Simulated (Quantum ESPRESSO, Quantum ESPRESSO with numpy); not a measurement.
# GaN: band edges, effective masses and transport, part 5 of 5

Aim: where do the bands of GaN have their extrema, how heavy are electrons and holes, and what Seebeck coefficient follows?

Quantum ESPRESSO 7.5; DFT PBEsol, scalar-relativistic, plane waves, GBRV ultrasoft pseudopotentials.

So far, gap on the ground-state mesh (eV): step 2 (a first look on a coarse mesh) 1.71; step 3 (relaxation) 1.73. The relaxed cell has a = 4.496 Å (conventional setting).

### Step 7. Curvature at the band edges

Central differences along 13 directions give the curvature at each extremum. Two step lengths are used, which the caption names.

Input file bands.in:

```
&CONTROL
  verbosity = 'high'
  calculation = 'bands'
  prefix      = 'x'
  outdir      = './tmp'
  pseudo_dir  = './pseudo'
/
&SYSTEM
  nbnd = 20
  ibrav       = 0
  nat         = 2
  ntyp        = 2
  ecutwfc     = 45.0
  ecutrho     = 270.0
  occupations = 'fixed'
/
&ELECTRONS
  diago_full_acc = .true.
  diago_thr_init = 1.0d-9
  conv_thr         = 1.0d-12
  mixing_beta      = 0.7
  electron_maxstep = 100
/
ATOMIC_SPECIES
 Ga     69.7230  Ga.upf
 N      14.0070  N.upf
CELL_PARAMETERS angstrom
     0.000000000    2.247900469    2.247900469
     2.247900469    0.000000000    2.247900469
     2.247900469    2.247900469    0.000000000
ATOMIC_POSITIONS crystal
 Ga     0.000000000   0.000000000   0.000000000
 N      0.250000000   0.250000000   0.250000000
K_POINTS crystal
 106
   0.000000000  0.000000000  0.000000000 1
   0.000000000  0.002862116  0.002862116 1
   0.002862116  0.000000000  0.002862116 1
   0.002862116  0.002862116  0.000000000 1
   0.002023821  0.002023821  0.004047643 1
  -0.002023821  0.002023821  0.000000000 1
   0.002023821  0.004047643  0.002023821 1
  -0.002023821  0.000000000  0.002023821 1
      [... 98 more points cut here ...]
```

Command:

```bash
OMP_NUM_THREADS=1 mpirun -n 4 pw.x -nk 4 -in bands.in > bands.out
```

Output:

```text
[banner, memory and clock lines left out]
Program PWSCF v.7.5

     Atomic positions and unit cell read from directory:
     ./tmp/x.save/

     Message from routine setup:
     using ibrav=0 with symmetry is DISCOURAGED, use correct ibrav instead

     G-vector sticks info

     bravais-lattice index     =            0
     lattice parameter (alat)  =       6.0075  a.u.
     unit-cell volume          =     153.3055 (a.u.)^3
     number of atoms/cell      =            2
     number of atomic types    =            2
     number of electrons       =        24.00
     number of Kohn-Sham states=           20
     kinetic-energy cutoff     =      45.0000  Ry
     charge density cutoff     =     270.0000  Ry
     Exchange-correlation= SLA  PW   PSX  PSC
                           (   1   4  10   8   0   0   0)

     celldm(1)=   6.007461  celldm(2)=   0.000000  celldm(3)=   0.000000
     celldm(4)=   0.000000  celldm(5)=   0.000000  celldm(6)=   0.000000

     crystal axes: (cart. coord. in units of alat)
               a(1) = (   0.000000   0.707107   0.707107 )
               a(2) = (   0.707107   0.000000   0.707107 )
               a(3) = (   0.707107   0.707107   0.000000 )

     reciprocal axes: (cart. coord. in units 2 pi/alat)
               b(1) = ( -0.707107  0.707107  0.707107 )
               b(2) = (  0.707107 -0.707107  0.707107 )
               b(3) = (  0.707107  0.707107 -0.707107 )

     PseudoPot. # 1 for Ga read from file:
     ./pseudo/Ga.upf
     Pseudo is Ultrasoft + core correction, Zval = 19.0
     Using radial grid of  871 points,  6 beta functions with:
                l(1) =   0
                l(2) =   0
                l(3) =   1
                l(4) =   1
                l(5) =   2
                l(6) =   2
     Q(r) pseudized with  8 coefficients,  rinner =    1.250   1.250   1.250
                                                       1.250   1.250

     PseudoPot. # 2 for N  read from file:
     ./pseudo/N.upf
     Pseudo is Ultrasoft + core correction, Zval =  5.0
     Using radial grid of  729 points,  4 beta functions with:
                l(1) =   0
                l(2) =   0
                l(3) =   1
                l(4) =   1
     Q(r) pseudized with  8 coefficients,  rinner =    0.900   0.900   0.900

     atomic species   valence    mass     pseudopotential
     Ga               19.00    69.72300     Ga( 1.00)
     N                 5.00    14.00700     N ( 1.00)

     24 Sym. Ops. (no inversion) found

   Cartesian axes

     site n.     atom                  positions (alat units)
         1        Ga     tau(   1) = (   0.0000000   0.0000000   0.0000000  )
         2        N      tau(   2) = (   0.3535534   0.3535534   0.3535534  )

   Crystallographic axes

     site n.     atom                  positions (cryst. coord.)
         1        Ga     tau(   1) = (  0.0000000  0.0000000  0.0000000  )
         2        N      tau(   2) = (  0.2500000  0.2500000  0.2500000  )

     number of k points=   106
                       cart. coord. in units 2pi/alat
        k(    1) = (   0.0000000   0.0000000   0.0000000), wk =   0.0188679
        k(    2) = (   0.0040476  -0.0000000   0.0000000), wk =   0.0188679
        k(    3) = (  -0.0000000   0.0040476   0.0000000), wk =   0.0188679
        k(    4) = (   0.0000000  -0.0000000   0.0040476), wk =   0.0188679
        k(    5) = (   0.0028621   0.0028621  -0.0000000), wk =   0.0188679
        k(    6) = (   0.0028621  -0.0028621  -0.0000000), wk =   0.0188679
        [...]

                       cryst. coord.
        k(    1) = (   0.0000000   0.0000000   0.0000000), wk =   0.0188679
        k(    2) = (  -0.0000000   0.0028621   0.0028621), wk =   0.0188679
        k(    3) = (   0.0028621  -0.0000000   0.0028621), wk =   0.0188679
        k(    4) = (   0.0028621   0.0028621  -0.0000000), wk =   0.0188679
        k(    5) = (   0.0020238   0.0020238   0.0040476), wk =   0.0188679
        k(    6) = (  -0.0020238   0.0020238  -0.0000000), wk =   0.0188679
        [...]

     Dense  grid:    11575 G-vectors     FFT dimensions: (  32,  32,  32)

     Smooth grid:     6231 G-vectors     FFT dimensions: (  25,  25,  25)

     Dynamical RAM for                 wfc:       0.24 MB

     Dynamical RAM for     wfc (w. buffer):       0.24 MB

     Dynamical RAM for           str. fact:       0.35 MB

     Dynamical RAM for           local pot:       0.00 MB

     Dynamical RAM for          nlocal pot:       0.31 MB

     Dynamical RAM for                qrad:       2.64 MB

     Dynamical RAM for          rho,v,vnew:       1.28 MB

     Dynamical RAM for           G-vectors:       0.71 MB

     Dynamical RAM for          h,s,v(r/c):       0.07 MB

     Dynamical RAM for          <psi|beta>:       0.01 MB

     Dynamical RAM for                 psi:       0.48 MB

     Dynamical RAM for                hpsi:       0.48 MB

     Dynamical RAM for                spsi:       0.48 MB

     Dynamical RAM for      wfcinit/wfcrot:       0.49 MB

     Dynamical RAM for           addusdens:       8.39 MB

     Check: negative core charge=   -0.000001

     The potential is recalculated from file :
     ./tmp/x.save/charge-density

     Starting wfcs are   16 randomized atomic wfcs +    4 random wfcs

     Band Structure Calculation
     Davidson diagonalization with overlap

     Computing kpt #:     1  of    27 on this pool

     Computing kpt #:     2  of    27 on this pool

     Computing kpt #:     3  of    27 on this pool

     Computing kpt #:     4  of    27 on this pool

     Computing kpt #:     5  of    27 on this pool

     Computing kpt #:     6  of    27 on this pool

     Computing kpt #:     7  of    27 on this pool

     Computing kpt #:     8  of    27 on this pool

     Computing kpt #:     9  of    27 on this pool

     Computing kpt #:    10  of    27 on this pool

     Computing kpt #:    11  of    27 on this pool

     Computing kpt #:    12  of    27 on this pool

     Computing kpt #:    13  of    27 on this pool

     Computing kpt #:    14  of    27 on this pool

     Computing kpt #:    15  of    27 on this pool

     Computing kpt #:    16  of    27 on this pool

[...]
Computing kpt #:    20  of    27 on this pool

     Computing kpt #:    21  of    27 on this pool

     Computing kpt #:    22  of    27 on this pool

     Computing kpt #:    23  of    27 on this pool

     Computing kpt #:    24  of    27 on this pool

     Computing kpt #:    25  of    27 on this pool

     Computing kpt #:    26  of    27 on this pool

     Computing kpt #:    27  of    27 on this pool

     ethr =  1.00E-09,  avg # of iterations = 22.9

     End of band structure calculation

          k = 0.0000 0.0000 0.0000 (   749 PWs)   bands (ev):

   -81.6765 -81.6765 -81.6765  -5.1748  -2.6008  -2.6008  -2.6008  -2.2661
    -2.2661  10.8184  10.8184  10.8184  12.5506  21.0766  21.0766  21.0766
    28.2956  29.5047  29.5047  29.5047

          k = 0.0040-0.0000 0.0000 (   749 PWs)   bands (ev):

   -81.6765 -81.6765 -81.6765  -5.1747  -2.6007  -2.6007  -2.6007  -2.2662
    -2.2661  10.8169  10.8181  10.8181  12.5521  21.0758  21.0769  21.0769
    28.2964  29.4938  29.5052  29.5052

          k =-0.0000 0.0040 0.0000 (   749 PWs)   bands (ev):

   -81.6765 -81.6765 -81.6765  -5.1747  -2.6007  -2.6007  -2.6007  -2.2662
    -2.2661  10.8169  10.8181  10.8181  12.5521  21.0758  21.0769  21.0769
    28.2964  29.4938  29.5052  29.5052

          k = 0.0000-0.0000 0.0040 (   749 PWs)   bands (ev):

   -81.6765 -81.6765 -81.6765  -5.1747  -2.6007  -2.6007  -2.6007  -2.2662
    -2.2661  10.8169  10.8181  10.8181  12.5521  21.0758  21.0769  21.0769
    28.2964  29.4938  29.5052  29.5052

     [... levels at further points cut ...]
          k = 0.0088-0.0088-0.0088 (   749 PWs)   bands (ev):

   -81.6765 -81.6765 -81.6765  -5.1730  -2.6005  -2.6005  -2.6003  -2.2662
    -2.2662  10.7930  10.8166  10.8166  12.5721  21.0671  21.0795  21.0795
    28.3074  29.4460  29.4460  29.4925

     XML data file, pseudopotentials, collected wavefunctions
```

It took 3.6 s on 4 MPI ranks of Arm Neoverse V1, shared host; peak memory 0.09 GiB; 14 s of CPU time.

Numbers from this step:

```yaml
gap: 1.732 eV
least_direct_gap_at_the_extrema: 1.732 eV
```

Principal masses from central differences at 0.008 and 0.03 1/Å; none where several bands meet, where no mass tensor could be fitted or where the gap at the point is too small for a parabola; 0.04 and 0.08 1/Å away from Γ, extrapolated to zero step, since the plane-wave count jumps with k. Band extrema:

| band | point | k1 | k2 | k3 | valleys in the zone | degeneracy | E - E_VBM (eV) | direct gap there (eV) | m1 (m_e) | m2 (m_e) | m3 (m_e) | DOS mass of one valley (m_e) | conductivity mass (m_e) | non-parabolicity (1/eV) |
| --- | --- | --- | --- | --- | --- | --- | --- | --- | --- | --- | --- | --- | --- | --- |
| conduction | Γ | 0 | 0 | 0 | 1 | 1 | 1.732 | 1.732 | 0.157 | 0.157 | 0.157 | 0.157 | 0.157 | - |
| valence | Γ | 0 | 0 | 0 | 1 | 3 | 0 | 1.732 | - | - | - | - | - | - |

Cartesian directions of the cell. Directional masses, by row:

| band | point | branch from the edge | offset from the edge (eV) | m along 100 (m_e) | m along 010 (m_e) | m along 001 (m_e) | m along 110 (m_e) | m along 101 (m_e) | m along 011 (m_e) | m along 111 (m_e) |
| --- | --- | --- | --- | --- | --- | --- | --- | --- | --- | --- |
| conduction | Γ | 1 | 0 | 0.157 | 0.157 | 0.157 | 0.157 | 0.157 | 0.157 | 0.157 |
| valence | Γ | 1 | 0 | 0.863 | 0.863 | 0.863 | 5.18 | 5.18 | 5.18 | 1.94 |
| valence | Γ | 2 | 0 | 0.863 | 0.863 | 0.863 | 0.863 | 0.863 | 0.863 | 1.94 |
| valence | Γ | 3 | 0 | 0.161 | 0.161 | 0.161 | 0.139 | 0.139 | 0.139 | 0.133 |

The band alignment (eV, zero at the valence-band maximum):

|  | energy (eV) |
| --- | --- |
| conduction Γ | 1.73 |
| valence Γ | 0.00 |
| valence Γ | 0.00 |
| valence Γ | 0.00 |

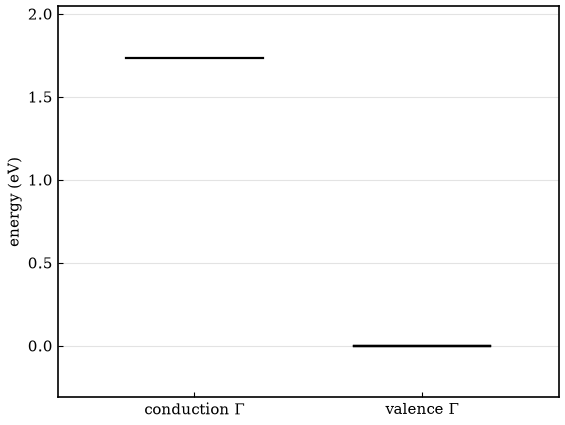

Band alignment.

The refined gap is 1.732 eV, within a few meV of the value on the ground-state mesh. The valence top is threefold here, which spin–orbit coupling would split.

### Step 8. Transport from the interpolated bands

Boltzmann transport with one relaxation time: doping only moves the chemical potential, and τ drops out of the Seebeck and Hall coefficients.

This step: DFT PBEsol, scalar-relativistic, plane waves, GBRV ultrasoft pseudopotentials (Quantum ESPRESSO with numpy post-processing).

Numbers from this step:

```yaml
hole_density_of_states_mass_at_300_k: 2.7 m_e, all valleys
electron_density_of_states_mass_at_300_k: 0.167 m_e, all valleys; rough where light
gap_used: 1.732 eV
```

Rigid bands, constant relaxation time; rows that the mesh does not resolve are left out; x, y and z agree. Transport, by row:

| T (K) | doping (cm^-3, + holes) | mu - E_VBM (eV) | S x (uV/K) | sigma/tau x (1/(Ω m s)) | kappa_e/tau x (W/(m K s)) | S² sigma/tau x (W/(m K² s)) | R_H, B along z (cm³/C) | Lorenz number (1e-8 V²/K²) | conductivity mass (m_e) | minority/majority carriers | mean S with tau ~ 1/DOS (uV/K) |
| --- | --- | --- | --- | --- | --- | --- | --- | --- | --- | --- | --- |
| 300 | -1.00e21 | 2.962 | -10.7 | 6.26e19 | 4.58e14 | 7.14e9 | -0.00615 | 2.44 | 0.45 | 2.00e-51 | 0.4 |
| 300 | -3.00e20 | 2.434 | -14.1 | 2.69e19 | 1.95e14 | 5.38e9 | -0.0207 | 2.42 | 0.314 | 4.70e-42 | -4.2 |
| 300 | -1.00e20 | 2.127 | -27.2 | 1.17e19 | 8.53e13 | 8.63e9 | -0.0626 | 2.43 | 0.241 | 2.10e-36 | -2.5 |
| 300 | 1.00e17 | 0.1813 | 842.5 | 3.02e15 | 1.65e10 | 2.14e9 | 70.1 | 1.82 | 0.935 | 1.50e-25 | 787.1 |
| 300 | 1.00e18 | 0.1217 | 644.1 | 3.02e16 | 1.65e11 | 1.25e10 | 7.01 | 1.82 | 0.934 | 1.50e-27 | 588.8 |
| 300 | 3.00e18 | 0.0931 | 549.6 | 9.05e16 | 4.95e11 | 2.73e10 | 2.33 | 1.82 | 0.934 | 1.70e-28 | 494.5 |
| 300 | 1.00e19 | 0.0615 | 446.2 | 3.02e17 | 1.65e12 | 6.02e10 | 0.698 | 1.82 | 0.932 | 1.50e-29 | 392 |
| 300 | 3.00e19 | 0.0317 | 352.5 | 9.11e17 | 4.97e12 | 1.13e11 | 0.23 | 1.82 | 0.928 | 1.60e-30 | 300.9 |
| 300 | 1.00e20 | -0.0042 | 251.7 | 3.08e18 | 1.68e13 | 1.95e11 | 0.0671 | 1.82 | 0.915 | 1.20e-31 | 207.9 |
| 300 | 3.00e20 | -0.0455 | 163.4 | 9.43e18 | 5.27e13 | 2.52e11 | 0.0212 | 1.86 | 0.896 | 7.90e-33 | 133.1 |
| 300 | 1.00e21 | -0.1198 | 80.6 | 3.12e19 | 2.01e14 | 2.03e11 | 0.00598 | 2.15 | 0.902 | 1.30e-34 | 58.3 |
| 600 | -3.00e20 | 2.428 | -30.9 | 2.66e19 | 3.85e14 | 2.55e10 | -0.0208 | 2.41 | 0.317 | 4.60e-21 | -7.9 |
| 600 | -1.00e20 | 2.119 | -52.7 | 1.15e19 | 1.60e14 | 3.21e10 | -0.0627 | 2.31 | 0.244 | 5.50e-18 | -14.1 |
| 600 | -3.00e19 | 1.912 | -101.5 | 4.11e18 | 5.24e13 | 4.24e10 | -0.21 | 2.12 | 0.205 | 9.90e-16 | -47.9 |
| 600 | -3.00e18 | 1.715 | -263.5 | 4.54e17 | 5.08e12 | 3.16e10 | -2.1 | 1.86 | 0.186 | 4.50e-13 | -209.4 |
| 600 | -1.00e18 | 1.652 | -354.8 | 1.53e17 | 1.68e12 | 1.92e10 | -6.29 | 1.83 | 0.185 | 4.60e-12 | -300.7 |
| 600 | -1.00e17 | 1.53 | -551.6 | 1.53e16 | 1.67e11 | 4.66e9 | -62.9 | 1.82 | 0.184 | 4.90e-10 | -497.5 |
| 600 | 1.00e17 | 0.4209 | 922 | 3.08e15 | 3.21e10 | 2.62e9 | 62.4 | 1.74 | 0.916 | 4.90e-10 | 880.3 |
| 600 | 1.00e18 | 0.3018 | 723.6 | 3.08e16 | 3.21e11 | 1.61e10 | 6.24 | 1.74 | 0.915 | 4.90e-12 | 681.9 |
| 600 | 3.00e18 | 0.2449 | 628.9 | 9.23e16 | 9.62e11 | 3.65e10 | 2.08 | 1.74 | 0.915 | 5.40e-13 | 587.3 |
| 600 | 1.00e19 | 0.1823 | 525.3 | 3.08e17 | 3.21e12 | 8.49e10 | 0.623 | 1.74 | 0.915 | 4.90e-14 | 483.8 |
| 600 | 3.00e19 | 0.1245 | 430.9 | 9.24e17 | 9.66e12 | 1.72e11 | 0.207 | 1.74 | 0.915 | 5.30e-15 | 389.9 |
| 600 | 1.00e20 | 0.0588 | 328 | 3.08e18 | 3.26e13 | 3.32e11 | 0.0618 | 1.76 | 0.914 | 4.50e-16 | 288.4 |
| 600 | 3.00e20 | -0.0076 | 235.9 | 9.25e18 | 1.00e14 | 5.15e11 | 0.0202 | 1.81 | 0.914 | 4.10e-17 | 199.2 |
| 600 | 1.00e21 | -0.1029 | 142.7 | 3.04e19 | 3.61e14 | 6.19e11 | 0.00585 | 1.98 | 0.926 | 2.00e-18 | 109.9 |
| 900 | -3.00e20 | 2.419 | -46.4 | 2.64e19 | 5.61e14 | 5.67e10 | -0.0209 | 2.36 | 0.321 | 6.20e-14 | -11 |
| 900 | -1.00e20 | 2.104 | -78.6 | 1.12e19 | 2.24e14 | 6.94e10 | -0.0632 | 2.22 | 0.251 | 1.10e-11 | -27.6 |
| 900 | -3.00e19 | 1.888 | -141.6 | 3.93e18 | 7.11e13 | 7.89e10 | -0.211 | 2.01 | 0.215 | 5.70e-10 | -80.3 |
| 900 | -1.00e19 | 1.758 | -220 | 1.39e18 | 2.36e13 | 6.73e10 | -0.633 | 1.89 | 0.203 | 9.20e-9 | -156.6 |
| 900 | -3.00e18 | 1.648 | -317.2 | 4.27e17 | 7.05e12 | 4.29e10 | -2.11 | 1.83 | 0.198 | 1.30e-7 | -254.1 |
| 900 | -1.00e18 | 1.558 | -410 | 1.43e17 | 2.34e12 | 2.41e10 | -6.33 | 1.82 | 0.197 | 1.20e-6 | -346.9 |
| 900 | -1.00e17 | 1.377 | -607.4 | 1.44e16 | 2.36e11 | 5.30e9 | -63.3 | 1.82 | 0.196 | 1.30e-4 | -544.5 |
| 900 | 1.00e17 | 0.6805 | 969.7 | 3.03e15 | 5.74e10 | 2.85e9 | 59 | 2.11 | 0.931 | 1.30e-4 | 827 |
| 900 | 1.00e18 | 0.5019 | 772.6 | 3.02e16 | 4.84e11 | 1.81e10 | 5.92 | 1.78 | 0.932 | 1.30e-6 | 729.5 |
| 900 | 3.00e18 | 0.4166 | 678 | 9.08e16 | 1.45e12 | 4.17e10 | 1.97 | 1.78 | 0.932 | 1.40e-7 | 635.7 |
| 900 | 1.00e19 | 0.323 | 574.3 | 3.02e17 | 4.84e12 | 9.98e10 | 0.592 | 1.78 | 0.932 | 1.30e-8 | 532.2 |
| 900 | 3.00e19 | 0.237 | 479.8 | 9.07e17 | 1.45e13 | 2.09e11 | 0.197 | 1.78 | 0.932 | 1.40e-9 | 437.8 |
| 900 | 1.00e20 | 0.1408 | 376.7 | 3.02e18 | 4.87e13 | 4.29e11 | 0.0589 | 1.79 | 0.932 | 1.20e-10 | 335.2 |
| 900 | 3.00e20 | 0.0476 | 283.9 | 9.04e18 | 1.48e14 | 7.29e11 | 0.0195 | 1.82 | 0.935 | 1.20e-11 | 243.3 |
| 900 | 1.00e21 | -0.0733 | 187.1 | 2.98e19 | 5.16e14 | 1.04e12 | 0.00568 | 1.93 | 0.946 | 7.60e-13 | 148.8 |

Mean of the diagonal. Seebeck coefficient against p-type doping:

| p-type doping (cm^-3) | 300 K (μV/K) | 600 K (μV/K) | 900 K (μV/K) |
| --- | --- | --- | --- |
| 1.0e17 | 842 | 922 | 970 |
| 1.0e18 | 644 | 724 | 773 |
| 3.0e18 | 550 | 629 | 678 |
| 1.0e19 | 446 | 525 | 574 |
| 3.0e19 | 352 | 431 | 480 |
| 1.0e20 | 252 | 328 | 377 |
| 3.0e20 | 163 | 236 | 284 |
| 1.0e21 | 80.6 | 143 | 187 |

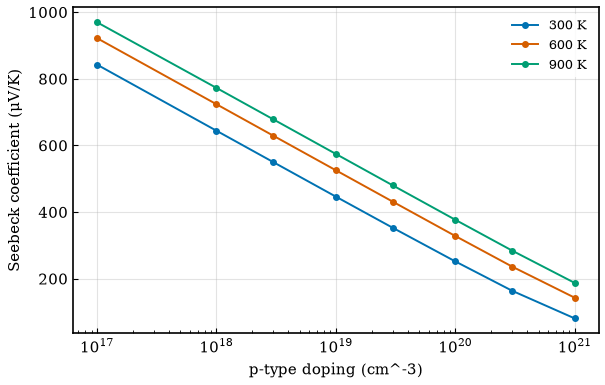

Seebeck coefficient, plotted against p-type doping.

The density of states by energy, zero at the valence-band maximum; read off at these points:

| energy (eV) | density of states (states/eV/cell) |
| --- | --- |
| -1.500 | 1.38 |
| -1.440 | 1.39 |
| -1.400 | 1.40 |
| -1.340 | 1.41 |
| -1.250 | 1.35 |
| -1.040 | 1.45 |
| -1.000 | 1.38 |
| -0.750 | 0.818 |
| -0.500 | 0.644 |
| -0.250 | 0.414 |
| 0.000 | 0.016 |
| 0.250 | 0 |
| 0.500 | 0 |
| 0.750 | 0 |
| 1.000 | 0 |
| 1.250 | 0 |
| 1.500 | 0 |
| 1.750 | 0.001 |
| 2.000 | 0.008 |
| 2.250 | 0.017 |
| 2.500 | 0.023 |
| 2.750 | 0.028 |
| 3.000 | 0.044 |

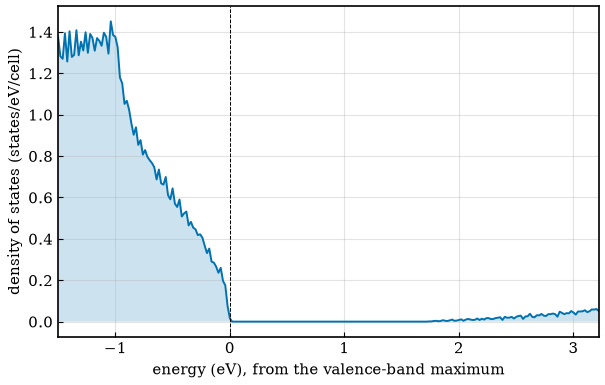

Density of states, plotted against energy.

Settings: bands on 18×18×18 points, 1247 star functions (5 a point), sums on 108×108×108; no shift of the gap.

The thermal density-of-states mass of electrons, 0.17 mₑ, agrees with 0.16 mₑ from the curvature and the valley count.

### Step 9. Summary of results

```json
{
 "gap": "1.732 eV, direct",
 "valence-band maximum": "Γ",
 "conduction-band minimum": "Γ",
 "electron masses (mₑ)": "0.157, 0.157, 0.157",
 "hole masses along [100], from the top branch down (mₑ)": "0.863, 0.863, 0.161",
 "hole masses along [111], from the top branch down (mₑ)": "1.94, 1.94, 0.133",
 "Seebeck coefficient at 300 K, p-type 1e19 cm⁻³ (x, y, z)": "446, 446, 446 µV/K"
}
```

What this shows: GaN has a direct gap of 1.73 eV at this level, from Γ to Γ, with conductivity masses of 0.16 mₑ (from the curvature) for electrons and 0.93 mₑ (thermal average) for holes. The conduction valley is nearly isotropic. The valence top is 3-fold degenerate, so holes have several branches whose masses depend on direction. Spin–orbit coupling, left out here, would split a branch off, which lowers the hole density of states and the p-type Seebeck coefficient. At 1e20 cm⁻³ and 300 K the power factor over τ is larger for holes, by a factor of 23; equal relaxation times are assumed, which favours heavy bands. In a two-band k·p picture mₑ/m* = 1 + E_P/E_g, which gives a Kane energy of 9 eV: the mass scales with the gap, so a level that opens the gap makes the electrons heavier. Between 1e17 and 1e18 cm⁻³ the Seebeck coefficient of holes falls by 198 µV/K, the (k/e) ln 10 = 198 µV/K a decade of a non-degenerate gas. Semilocal functionals usually give gaps that are too small, and light masses that are too light along with them. Spin–orbit coupling is left out, which can shift and split bands of the heavier elements.

[Launcher and loader lines and one remark on files are left out of these logs.]

[Logs are printed without paths, hosts, clocks, repeated set-up lines and the standing remarks that a program may print on its own settings, such as how far it seeks lower states.]

[Hosts, paths, dates, database ids (printed as entryN), source tags and the programs' standing remarks are cut or masked in the printed files.]
